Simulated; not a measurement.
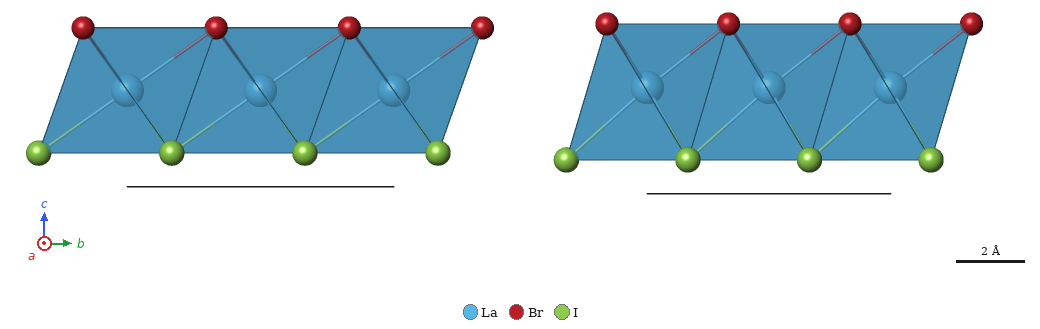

Two geometries of a slab of composition LaIBr (coarse preliminary run), drawn at one scale. One is the start of a relaxation, the other its converged end. Style: polyhedral. Shown: the 1 × 2 repeat of the cell, outlined in the plane, without the vacuum, along the a axis.

Theory: DFT PBE+D3(BJ), scalar-relativistic, plane waves, PAW. (plane-wave cutoff 420 eV; k-point mesh 6 × 6 × 1; occupations gaussian; smearing width 0.1 eV; collinear spin; cell and atoms relaxed; force threshold 0.05 eV/Å; at most 80 steps)

Q: Which geometry has the lower energy?

A: The right one is the relaxed one. After 5 accepted moves (6 points after the start) the energy has fallen by 0.291 eV per cell of the calculation. The largest force component goes from 0.89 to 0.0087 eV/Å. At 1 point the geometry stayed and the basis and grid were re-selected for the new cell (energy shift of 1.2 meV per cell of the calculation at most each time). The largest move relative to the cell and the layer's centre is that of the I atom, 0.20 Å along the normal (−c). Largest moves by element: I 0.20 Å, Br 0.12 Å, La 0.09 Å. In the plane the drawn cell goes a 4.550 → 4.154 Å (−8.7 %), b 9.099 → 8.309 Å (−8.7 %). Near-neighbour distances that change, for instance: Br–La 3.214 → 3.051 Å. Among the angles between lasting bonds that change: La–I–La 90.1° → 80.5°, I–La–I 90.1° → 80.5°, Br–La–I 89.9° → 96.8°. The run took 63 s on 4 threads of Arm Neoverse V2 (shared host), peak memory 0.94 GiB.
